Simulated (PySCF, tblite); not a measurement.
# C₇H₁₄Si₂: geometry, infrared bands and NMR shifts

Aim: predict the infrared bands and NMR shifts of C₇H₁₄Si₂ (`CC#CC[C@H]1CC[SiH2][SiH2]1`).

Computed with tblite 0.8.0 and PySCF 2.14.0, with density-fitted response routines of our own, on a single molecule in the gas phase. Atoms count from 0, in the outputs and in this text.

### Step 1. The molecule as given

23 atoms, charge 0, multiplicity 1; geometry from: force field or distance geometry start.

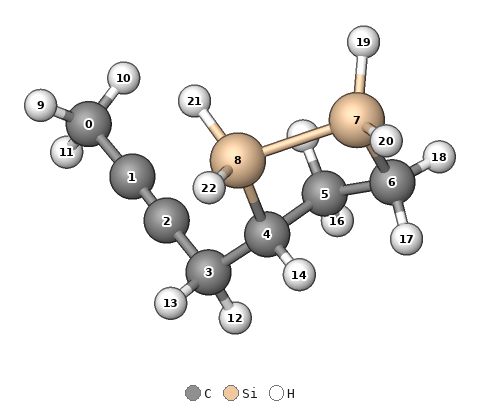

The starting geometry (carbon grey, silicon light orange, hydrogen white), atoms numbered; sticks join atoms by distance.

### Step 2. Relaxing the molecule with GFN2-xTB

The job: settings as JSON, then the geometry in Å.

```
{"job": {"kind": "relax", "xc": "GFN2-xTB", "basis": "xTB"}, "charge": 0, "multiplicity": 1}
C      3.893200     0.793200     0.351400
C      2.703100    -0.098300     0.241500
C      1.767000    -0.847900     0.163200
C      0.610800    -1.731700     0.042200
C     -0.618200    -0.965200    -0.045000
C     -0.963700    -0.036900     1.077700
C     -2.443100     0.265200     1.024800
Si    -2.615400     1.183000    -0.592800
Si    -0.783700     0.187100    -1.509600
H      4.291700     0.963000    -0.655100
H      3.633700     1.726100     0.872400
H      4.705600     0.307900     0.943800
H      0.520800    -2.431400     0.942600
H      0.727700    -2.430800    -0.831900
H     -1.504300    -1.652400    -0.134300
H     -0.471600     0.951300     0.852700
H     -0.627200    -0.412700     2.063400
H     -2.940100    -0.740000     1.002600
H     -2.782200     0.877000     1.892000
H     -2.448500     2.613600    -0.480800
H     -3.831700     0.783700    -1.319700
H      0.279500     1.186700    -1.599100
H     -1.108200    -0.463400    -2.746100
```

The run is started by

```console
$ OMP_NUM_THREADS=1 python probes_run.py task.json out
```

This one command runs all jobs of the session in turn.

The log of the run:

```text
step      E/eV     max force
  0    -693.17658    2.791
  1    -693.45303    1.448
  2    -693.48933    3.843
  3    -693.61452    0.935
  4    -693.69949    1.124
  5    -693.77031    0.935
  6    -693.80117    0.404
  7    -693.83385    0.583
  8    -693.86355    0.886
  9    -693.89406    0.692
 10    -693.91814    0.334
 11    -693.93589    0.238
 12    -693.94870    0.372
 13    -693.96039    0.302
 14    -693.97093    0.224
 15    -693.97918    0.209
 16    -693.98547    0.206
 17    -693.99114    0.179
 18    -693.99680    0.170
 19    -694.00190    0.169
 20    -694.00602    0.148
 21    -694.01005    0.149
 22    -694.01536    0.155
 23    -694.02240    0.237
 24    -694.02955    0.224
 25    -694.03457    0.154
 26    -694.03733    0.142
 27    -694.03941    0.119
 28    -694.04170    0.112
 29    -694.04376    0.090
 30    -694.04520    0.082
 31    -694.04621    0.067
 32    -694.04715    0.061
 33    -694.04811    0.077
 34    -694.04896    0.064
 35    -694.04954    0.049
 36    -694.04993    0.042
 37    -694.05029    0.049
 38    -694.05067    0.052
 39    -694.05103    0.040
 40    -694.05131    0.039
 41    -694.05151    0.041
 42    -694.05171    0.035
 43    -694.05193    0.035
 44    -694.05222    0.047
 45    -694.05257    0.056
 46    -694.05301    0.048
 47    -694.05354    0.062
 48    -694.05413    0.063
 49    -694.05477    0.048
 50    -694.05543    0.060
 51    -694.05605    0.051
 52    -694.05658    0.044
 53    -694.05702    0.042
 54    -694.05749    0.048
 55    -694.05807    0.058
 56    -694.05879    0.065
 57    -694.05958    0.060
 58    -694.06035    0.064
 59    -694.06116    0.062
 60    -694.06219    0.088
 61    -694.06360    0.107
 62    -694.06534    0.106
 63    -694.06710    0.104
 64    -694.06850    0.072
 65    -694.06956    0.074
 66    -694.07055    0.077
 67    -694.07160    0.081
 68    -694.07261    0.078
 69    -694.07334    0.090
 70    -694.07418    0.083
 71    -694.07500    0.081
 72    -694.07581    0.070
 73    -694.07649    0.057
 74    -694.07701    0.056
 75    -694.07732    0.046
 76    -694.07760    0.033
 77    -694.07789    0.040
 78    -694.07812    0.031
 79    -694.07827    0.033
 80    -694.07839    0.032
 81    -694.07852    0.027
 82    -694.07866    0.033
 83    -694.07879    0.028
 84    -694.07888    0.020
 85    -694.07894    0.017
 86    -694.07900    0.017
 87    -694.07904    0.020
 88    -694.07909    0.024
 89    -694.07914    0.021
 90    -694.07919    0.015
 91    -694.07923    0.013
 92    -694.07926    0.010
 93    -694.07927    0.008
```

Along the way: (not every step is listed)

```tsv
step	energy from step 0 (eV)	largest force (eV/Å)
0	0.0000	2.7912
1	-0.2765	1.4478
2	-0.3128	3.8433
3	-0.4379	0.9353
4	-0.5229	1.1239
5	-0.5937	0.9353
6	-0.6246	0.4037
7	-0.6573	0.5829
8	-0.6870	0.8859
16	-0.8089	0.2062
24	-0.8530	0.2242
32	-0.8706	0.0615
40	-0.8747	0.0390
48	-0.8776	0.0633
56	-0.8822	0.0650
64	-0.8919	0.0716
72	-0.8992	0.0702
80	-0.9018	0.0319
88	-0.9025	0.0241
89	-0.9026	0.0212
90	-0.9026	0.0154
91	-0.9027	0.0133
92	-0.9027	0.0105
93	-0.9027	0.0083
```

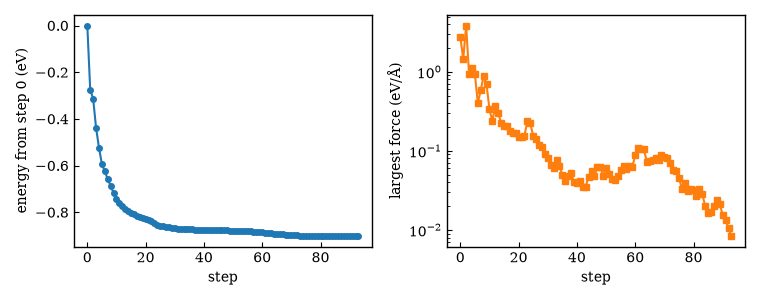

Energy and force, step by step.

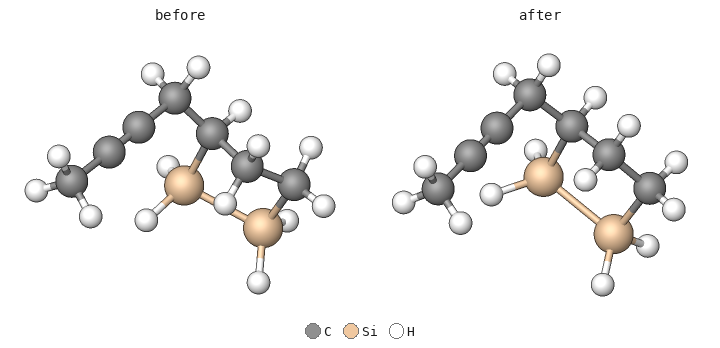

Before and after, at one scale.

Distances of close pairs at the start and the end, largest changes first:

```tsv
bond	before (Å)	after (Å)	change (Å)
C3–C4	1.451	1.533	+0.082
C4–Si8	1.871	1.924	+0.053
C3–H12	1.144	1.097	-0.047
C6–Si7	1.868	1.915	+0.047
C0–C1	1.491	1.448	-0.043
Si8–H22	1.434	1.471	+0.037
C4–C5	1.497	1.532	+0.035
C5–H15	1.127	1.094	-0.032
```

The next job starts from the end point, and lists it.

### Step 3. Infrared spectrum with GFN2-xTB

The job: settings as JSON, then the geometry in Å.

```
{"job": {"kind": "ir", "xc": "GFN2-xTB", "basis": "xTB"}, "charge": 0, "multiplicity": 1}
C      3.689326     1.012188     0.403974
C      2.634063     0.030512     0.261405
C      1.766624    -0.787007     0.135205
C      0.708455    -1.769756     0.007555
C     -0.678486    -1.126020    -0.108944
C     -1.004471    -0.293620     1.135322
C     -2.357097     0.409231     1.014783
Si    -2.392768     1.399577    -0.623624
Si    -0.904520    -0.023624    -1.669426
H      4.076219     1.293875    -0.575556
H      3.307509     1.904416     0.900795
H      4.503777     0.599369     0.999687
H      0.739994    -2.427522     0.884732
H      0.901744    -2.382876    -0.878411
H     -1.406446    -1.945805    -0.161326
H     -0.217231     0.453620     1.275170
H     -0.996730    -0.936699     2.023057
H     -3.150134    -0.342385     1.011956
H     -2.525986     1.033821     1.892266
H     -1.937342     2.774945    -0.380449
H     -3.770539     1.499756    -1.119509
H      0.386045     0.523982    -2.098969
H     -1.376758    -0.872994    -2.773739
```

The log of the run:

```text
mode    cm-1     km/mol
  1      -1.9      0.01
  2      39.0      0.05
  3      57.2      0.11
  4      91.3      0.07
  5     189.2      2.34
  6     205.9      1.61
  7     237.7      3.89
  8     269.1      0.79
  9     285.0      2.24
 10     304.2      0.05
 11     318.1      2.39
 12     341.7     34.60
 13     412.3      6.44
 14     436.1      0.31
 15     470.0     11.03
 16     511.4      5.06
 17     544.1     45.20
 18     578.8     93.25
 19     603.3    377.64
 20     643.4     35.00
 21     667.1    153.02
 22     694.8     54.28
 23     771.1     37.40
 24     786.2     41.24
 25     796.4    267.45
 26     820.4    134.94
 27     893.5     12.35
 28     956.3     17.40
 29     999.8      6.19
 30    1027.5      9.30
 31    1032.5      5.77
 32    1050.2      2.51
 33    1082.1      1.64
 34    1117.0      4.80
 35    1158.4     13.88
 36    1190.9      2.51
 37    1210.3     29.79
 38    1233.5      1.36
 39    1279.8      1.72
 40    1302.0      0.34
 41    1330.4      1.05
 42    1351.0      1.44
 43    1393.3      1.88
 44    1459.5      2.13
 45    1462.0      4.51
 46    1462.7      3.88
 47    1489.0      0.88
 48    1514.0      0.97
 49    2174.6     97.12
 50    2197.1    600.14
 51    2207.5    170.85
 52    2226.1    378.81
 53    2417.9      1.79
 54    2896.4     53.79
 55    2906.2     29.54
 56    2918.6     97.66
 57    2941.5     48.46
 58    2954.1      4.42
 59    2961.9     92.43
 60    2987.6     36.67
 61    2994.9     29.14
 62    2995.9     30.10
 63    3005.1     34.99
```

Which atoms move in the most intense modes:

```tsv
cm⁻¹	km/mol	atoms
603	377.6	H19 32 %, H20 25 %, H21 16 %
667	153.0	H21 24 %, H22 21 %, H20 11 %, Si8 11 %
796	267.4	H20 26 %, H19 25 %, H22 23 %, H21 20 %
820	134.9	H22 26 %, H21 25 %, H20 21 %, H19 20 %
2197	600.1	H19 63 %, H22 20 %, H20 12 %
2208	170.8	H20 72 %, H19 19 %
2226	378.8	H21 87 %
2919	97.7	H16 77 %
```

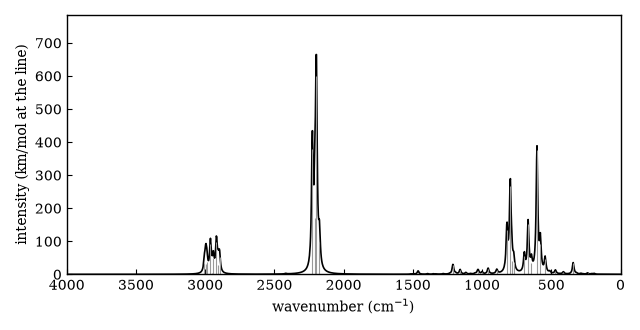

The infrared spectrum from these modes, unscaled. Lines are broadened to a width of 14 cm⁻¹ (Lorentzian).

### Step 4. Chemical shifts: PBE0/pcSseg-1

Same as in step 3 but for these lines:

```diff
@@ -1,2 +1,2 @@
-{"job": {"kind": "ir", "xc": "GFN2-xTB", "basis": "xTB"}, "charge": 0, "multiplicity": 1}
+{"job": {"kind": "nmr", "xc": "PBE0", "basis": "pcSseg-1"}, "charge": 0, "multiplicity": 1}
 C      3.689326     1.012188     0.403974
```

With the program's defaults for keys left out, this is: GIAO PBE0/pcSseg-1 NMR shielding, non-relativistic, gas phase.

The log of the run:

```text
coarse grid: 19536 points
cycle   1  E = -853.3403796523  dE =  9.228e-01  |g| = 4.748e-01  |ddm| = 4.721e+00
cycle   2  E = -853.3267711353  dE =  1.361e-02  |g| = 5.227e-01  |ddm| = 1.241e+00
cycle   3  E = -853.4006993037  dE = -7.393e-02  |g| = 8.718e-02  |ddm| = 7.003e-01
cycle   4  E = -853.4021491722  dE = -1.450e-03  |g| = 4.801e-02  |ddm| = 1.281e-01
cycle   5  E = -853.4026444637  dE = -4.953e-04  |g| = 1.905e-02  |ddm| = 4.848e-02
cycle   6  E = -853.4027311025  dE = -8.664e-05  |g| = 3.536e-03  |ddm| = 1.931e-02
cycle   7  E = -853.4027342714  dE = -3.169e-06  |g| = 5.806e-04  |ddm| = 5.114e-03
final grid: 177520 points
cycle   8  E = -853.4567948889  dE = -4.768e-05  |g| = 8.310e-03  |ddm| = 5.532e-02
cycle   9  E = -853.4567867200  dE =  8.169e-06  |g| = 9.936e-03  |ddm| = 1.953e-02
cycle  10  E = -853.4568126496  dE = -2.593e-05  |g| = 1.186e-03  |ddm| = 1.115e-02
cycle  11  E = -853.4568129794  dE = -3.299e-07  |g| = 4.438e-04  |ddm| = 1.566e-03
cycle  12  E = -853.4568130195  dE = -4.002e-08  |g| = 1.855e-04  |ddm| = 4.417e-04
cycle  13  E = -853.4568130278  dE = -8.299e-09  |g| = 3.159e-05  |ddm| = 1.792e-04
cycle  14  E = -853.4568130280  dE = -2.381e-10  |g| = 6.753e-06  |ddm| = 4.552e-05
converged SCF energy = -853.4568130280

GIAO shielding tensors (ppm)
atom      isotropic    diamagn.    paramagn.     s11        s22        s33       span
  0 C      182.198     253.669     -71.471    174.766    174.967    196.859     22.093
  1 C      101.522     269.860    -168.338     16.237     21.953    266.375    250.138
  2 C      101.694     264.560    -162.866     12.230     20.505    272.346    260.116
  3 C      162.560     249.068     -86.508    148.747    164.203    174.730     25.983
  4 C      155.135     254.643     -99.508    140.695    155.010    169.700     29.005
  5 C      151.321     250.193     -98.872    125.851    161.916    166.196     40.345
  6 C      172.493     251.740     -79.247    155.094    168.342    194.043     38.949
  7 Si     417.984     880.671    -462.686    375.716    404.761    473.475     97.759
  8 Si     421.492     882.006    -460.513    385.933    400.144    478.400     92.467
  9 H       29.725      28.958       0.766     24.451     28.046     36.677     12.226
 10 H       29.773      32.531      -2.758     24.194     28.944     36.181     11.987
 11 H       29.720      25.755       3.965     24.301     27.598     37.260     12.958
 12 H       28.968      30.177      -1.210     23.387     27.732     35.783     12.396
 13 H       28.965      29.674      -0.710     23.960     27.406     35.528     11.569
 14 H       30.592      34.275      -3.684     26.688     28.625     36.462      9.775
 15 H       29.875      34.546      -4.672     24.661     29.817     35.146     10.486
 16 H       29.711      33.047      -3.337     23.870     28.948     36.314     12.444
 17 H       30.894      30.862       0.032     25.791     28.502     38.389     12.598
 18 H       30.165      30.107       0.058     24.669     27.575     38.251     13.582
 19 H       27.866      29.728      -1.862     24.692     25.035     33.870      9.178
 20 H       27.781      29.088      -1.307     24.124     24.934     34.285     10.161
 21 H       27.615      30.969      -3.354     23.120     27.355     32.369      9.249
 22 H       27.976      30.264      -2.288     24.410     25.110     34.408      9.998
```

Wall time 68 s (1 thread of Arm Neoverse V1, shared host); peak memory 1 GiB.

Shifts follow as δ = σ(reference) − σ, with reference shieldings (ppm) from runs at the same level and on the same kind of geometry: 1H TMS 31.72, 13C TMS 186.9, 29Si TMS 349.2. The references are single molecules in the gas phase. Atoms listed in one row are averaged.

```tsv
atoms	environment	σ (ppm)	δ (ppm)	δ scaled to CDCl3
C1	alkyne carbon	101.5	85.4	81.4
C2	alkyne carbon	101.7	85.2	81.3
C5	sp3 CH2 in a ring	151.3	35.6	32.8
C4	sp3 CH bonded to Si	155.1	31.8	29.1
C3	propargylic sp3 CH2	162.6	24.4	21.9
C6	sp3 CH2 bonded to Si	172.5	14.4	12.2
C0	propargylic methyl carbon	182.2	4.7	2.7
H21	hydrogen on a silicon bonded to C, Si, in a 5-membered ring	27.61	4.10	–
H20	hydrogen on a silicon bonded to C, Si, in a 5-membered ring	27.78	3.94	–
H19	hydrogen on a silicon bonded to C, Si, in a 5-membered ring	27.87	3.85	–
H22	hydrogen on a silicon bonded to C, Si, in a 5-membered ring	27.98	3.74	–
H13	hydrogen on a propargylic sp3 CH2	28.96	2.75	2.70
H12	hydrogen on a propargylic sp3 CH2	28.97	2.75	2.70
H16	hydrogen on an sp3 CH2 in a ring	29.71	2.01	2.00
H9, H10, H11	hydrogen on a propargylic methyl carbon	29.74	1.98	1.97
H15	hydrogen on an sp3 CH2 in a ring	29.87	1.84	1.84
H18	hydrogen on an sp3 CH2 bonded to Si	30.16	1.55	1.57
H14	hydrogen on an sp3 CH bonded to Si	30.59	1.13	1.17
H17	hydrogen on an sp3 CH2 bonded to Si	30.89	0.82	0.88
Si7	silicon bonded to C, Si, 2 H, in a 5-membered ring	418.0	-68.8	–
Si8	silicon bonded to C, Si, 2 H, in a 5-membered ring	421.5	-72.3	–
```

The scaled column applies a straight-line fit of computed shieldings to shifts measured in CDCl3 (root-mean-square error 0.16 ppm for H, 1.9 ppm for C).

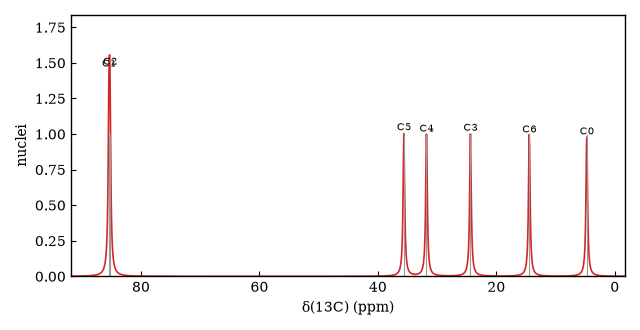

13C lines at the computed shifts, without couplings. Lines are broadened to a width of 0.32 ppm (Lorentzian).

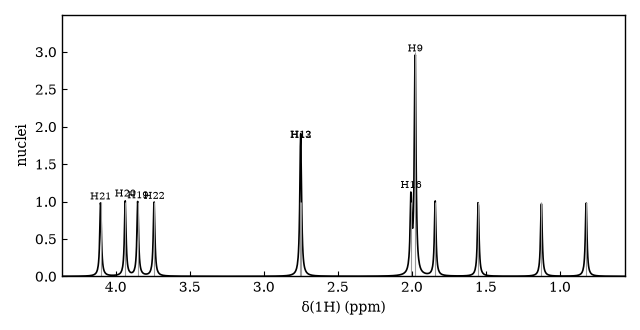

1H lines at the computed shifts, without couplings. Lines are broadened to a width of 0.01 ppm (Lorentzian).

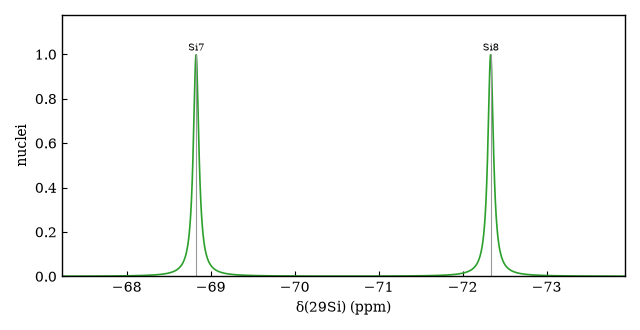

29Si lines at the computed shifts, without couplings. Lines are broadened to a width of 0.08 ppm (Lorentzian).

Charges from the same density, by scheme (e):

```tsv
atoms	Mulliken	IAO	Hirshfeld	ESP fit
C0	-0.19	-0.43	-0.10	-0.58
C1	-0.33	-0.06	-0.06	0.09
C2	-0.05	-0.08	-0.06	-0.15
C3	-0.10	-0.26	-0.06	-0.51
C4	-0.55	-0.35	-0.10	0.17
C5	-0.20	-0.25	-0.07	-0.07
C6	-0.48	-0.52	-0.16	-0.26
Si7	0.32	0.43	0.24	0.23
Si8	0.35	0.41	0.23	0.09
```

IAO charges:

C0 -0.43; C1 -0.06; C2 -0.08; C3 -0.26; C4 -0.35; C5 -0.25; C6 -0.52; Si7 0.43; Si8 0.41; H9 0.17; H10 0.17; H11 0.17; H12 0.16; H13 0.16; H14 0.13; H15 0.13; H16 0.13; H17 0.14; H18 0.15; H19 -0.10; H20 -0.10; H21 -0.09; H22 -0.10

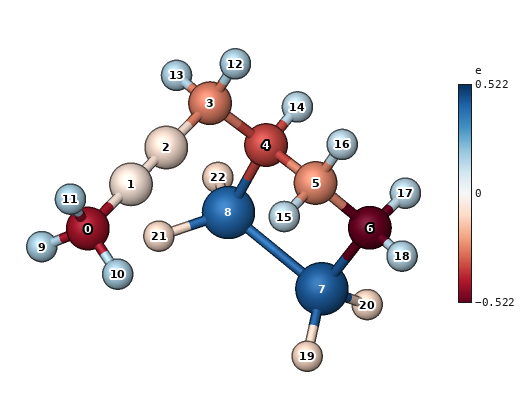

IAO charges, as colours on the atoms.

Mayer bond orders: C0–C1 1.23, C1–C2 2.64, C2–C3 1.09, C3–C4 1.06, C4–C5 1.00, C5–C6 1.04, C6–Si7 0.91, Si7–Si8 0.92, Si8–C4 0.86.

Ring of atoms C4, C5, C6, Si7, Si8: NICS(0) -4.4, NICS(1) -3.8, NICS(1)zz -1.0 ppm.

The fields below are evaluated on a grid from the run's orbitals.

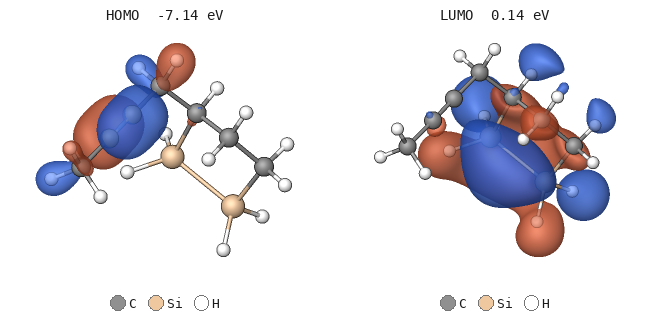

PBE0/pcSseg-1 orbitals near the gap, drawn at the value that encloses 70 % of each; the two colours are the two signs.

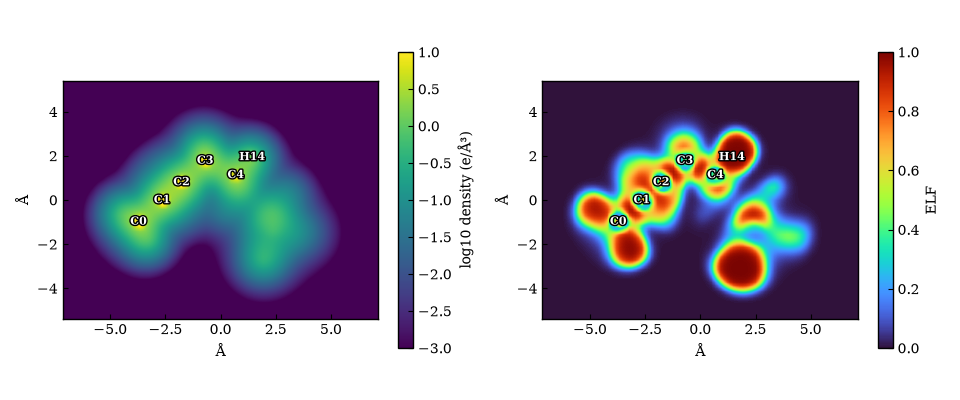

Density (left) and ELF (right) in a plane through or near 6 of the atoms.

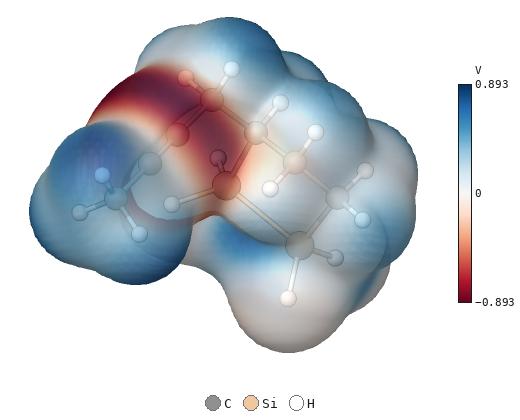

Electrostatic potential on the surface of density 0.002 e/bohr³; red is low, blue high. It runs from -0.89 V near C2 to 0.78 V near H10.

### Step 5. Results

| quantity | value |
| --- | --- |
| strongest single infrared mode (GFN2-xTB) | 2197 cm⁻¹, 600 km/mol |
| zero-point energy (GFN2-xTB) | 112.7 kcal/mol |
| 13C shifts against TMS (PBE0/pcSseg-1) | 85.4, 85.2, 35.6, 31.8, 24.4, 14.4, 4.7 ppm |
| 1H shifts against TMS (PBE0/pcSseg-1) | 4.10, 3.94, 3.85, 3.74, 2.75, 2.75, 2.01, 1.98, 1.84, 1.55, 1.13, 0.82 ppm |
| 29Si shifts against TMS (PBE0/pcSseg-1) | -68.8, -72.3 ppm |
| surface potential, least and greatest | -0.89 V and 0.78 V |

Over 93 steps the energy fell by 0.903 eV; of the bonded pairs, C3–C4 changed most, 1.451 to 1.533 Å. The lowest mode is slightly imaginary (2i cm⁻¹), a soft motion within the noise of the Hessian, so the minimum is not strictly shown. The strongest single mode, at 2197 cm⁻¹, moves mainly H19. Unscaled tight-binding wavenumbers are off by several per cent, some by more. Its intensities can rank the bands wrongly.
